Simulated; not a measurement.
# 2H-WSTe 4 layers, 2H (AA') from above and from the side

2H-WSTe 4 layers, 2H (AA'); a = 3.324 Å in the plane. The picture shows the structure after relaxing cell and atoms with PBE with D3(BJ) dispersion.

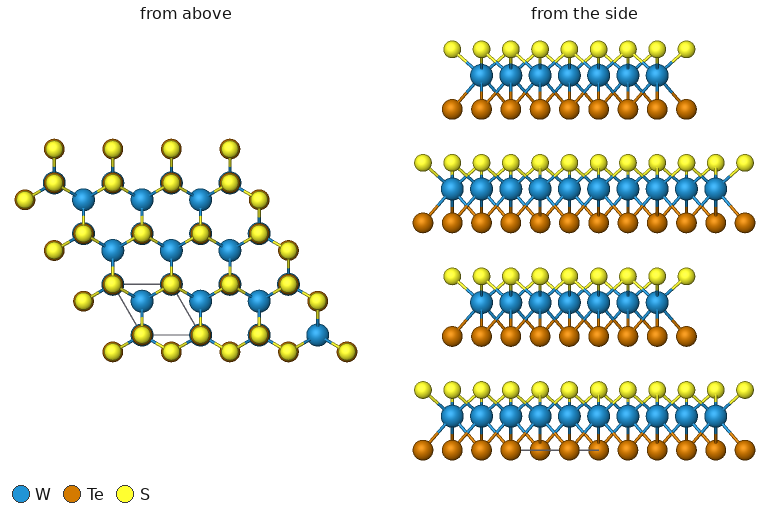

Four layers lie on one another. The gap between them, from the highest nuclei of one to the lowest of the next, measures 3.04 Å, and no bonds cross it. The closest atoms on its two sides are 3.60 Å apart. Each W has three Te and three S neighbours, 2.42–2.72 Å away, at the corners of a distorted trigonal prism. Seen from above, the lower neighbours of W hide right under the upper ones, as in any trigonal prism that stands upright.

Cost of the run (cell relaxation, PBE-D3(BJ), TeWS, 12 atoms, k-mesh 12×12×1, cutoff 420 eV): 12 min of wall time on 4 threads of Arm Neoverse V1, shared host.
